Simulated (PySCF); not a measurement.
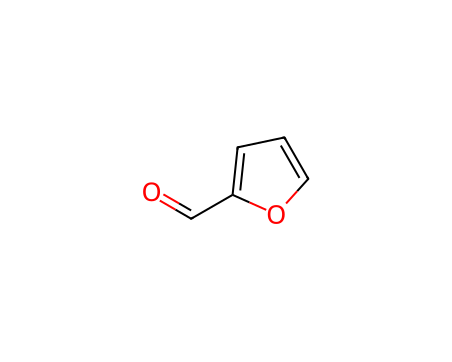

A structural formula.

Transcribe the drawing into SMILES.

Answer. O=Cc1ccco1

What is the molecular formula?

Answer. C5H4O2.

An optimisation with GFN2-xTB gave a structure of which point group?

Answer. Cs. Other conformers may differ.

The parts below concern this one geometry. Atoms keep their numbers from picture to picture. The computed structure is the end point of a GFN2-xTB optimisation. No frequency run is at hand to confirm it as a minimum.

## Ring current

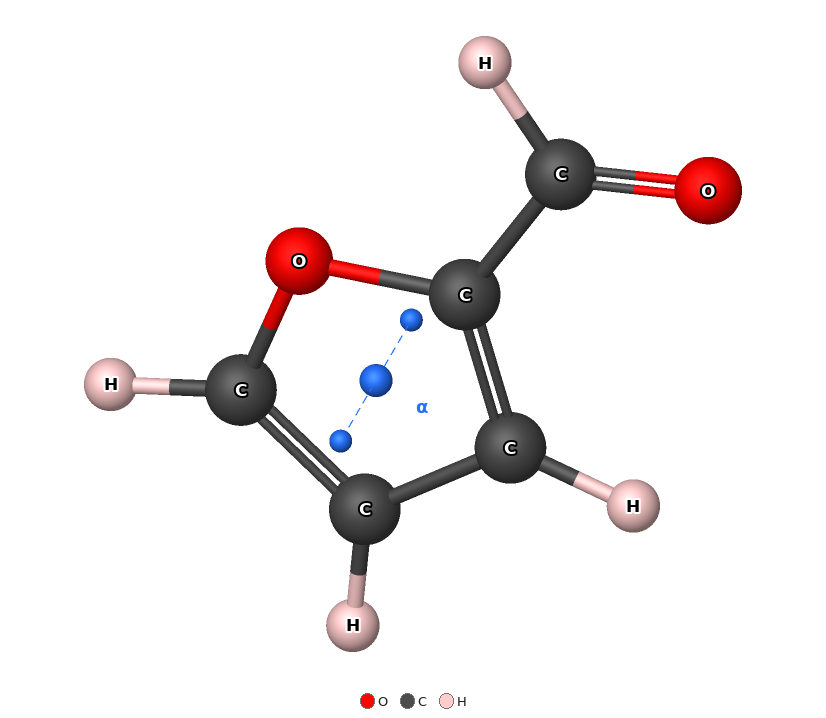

The small points mark where nucleus-independent chemical shifts (NICS) were computed: at the centre of each lettered ring and 1 Å above and below it. No frequency run is at hand to confirm it as a minimum. Level of theory: GIAO PBE0/pcSseg-1 NMR shielding, non-relativistic, gas phase (PySCF 2.14.0).

Give NICS(0), NICS(1) and the out-of-plane component NICS(1)zz for each ring (means of the two sides).

```tsv
ring	members	NICS(0)	NICS(1)	NICS(1)zz
α	C4O	−11.7	−10.7	−26.9
```

Values in ppm.

What do the values say about the ring currents?

Answer. Ring α: diatropic, as in an aromatic ring. NICS is one index among several.

## Charges

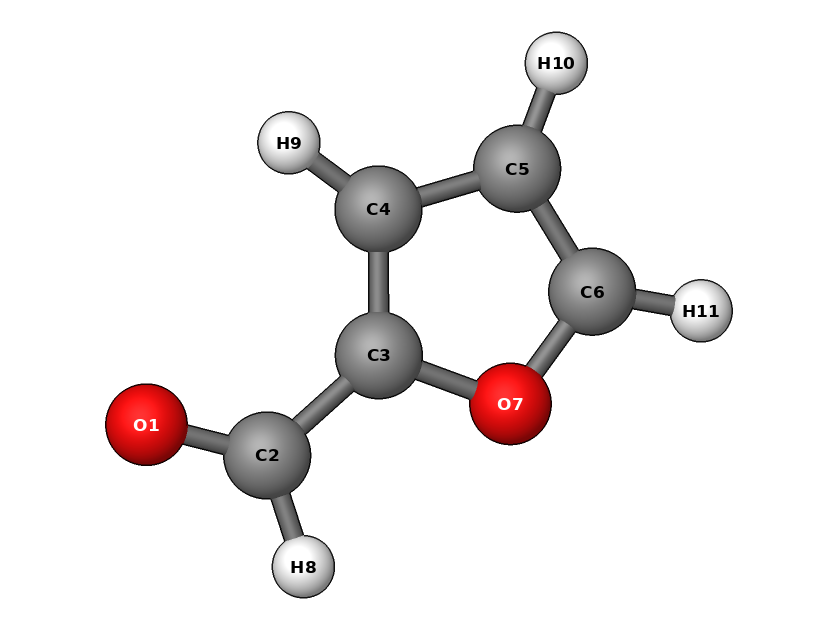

The questions are on Hirshfeld charges. No frequency run is at hand to confirm it as a minimum. Properties computed with PBE0/pcSseg-1, gas phase (PySCF 2.14.0).

Which atom carries the highest charge (most positive or least negative)?

Answer. C2 (0.10 e).

And the lowest?

Answer. O1 (−0.24 e).

List the Hirshfeld charges.

```json
{"atom": "O1", "value (e)": "−0.24"}
{"atom": "C2", "value (e)": "0.10"}
{"atom": "C3", "value (e)": "0.04"}
{"atom": "C4", "value (e)": "−0.05"}
{"atom": "C5", "value (e)": "−0.08"}
{"atom": "C6", "value (e)": "0.03"}
{"atom": "O7", "value (e)": "−0.05"}
{"atom": "H8", "value (e)": "0.04"}
{"atom": "H9", "value (e)": "0.07"}
{"atom": "H10", "value (e)": "0.06"}
{"atom": "H11", "value (e)": "0.07"}
```

## NMR shielding

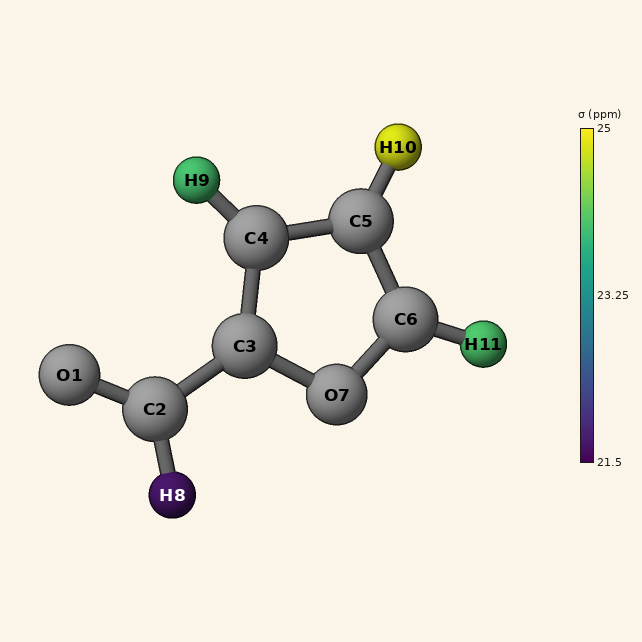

Atoms are coloured by their isotropic NMR shieldings (H only, the others grey). No frequency run is at hand to confirm it as a minimum. Properties computed with GIAO PBE0/pcSseg-1 NMR shielding, non-relativistic, gas phase (PySCF 2.14.0).

Which H atom is the most shielded (lowest chemical shift)?

Answer. H10 (24.80 ppm).

Which H atom is the least shielded (highest chemical shift)?

Answer. H8 (21.72 ppm).

How wide is the range of H shifts?

Answer. 3.08 ppm.

Give the isotropic NMR shieldings of the H atoms atom by atom.

```json
{"atom": "H8", "σ (ppm)": "21.72"}
{"atom": "H9", "σ (ppm)": "23.98"}
{"atom": "H10", "σ (ppm)": "24.80"}
{"atom": "H11", "σ (ppm)": "24.02"}
```

Time and hardware: the PBE0/pcSseg-1 NMR shielding run behind this (11 atoms in its input) took 9 s on one thread (processor not recorded).
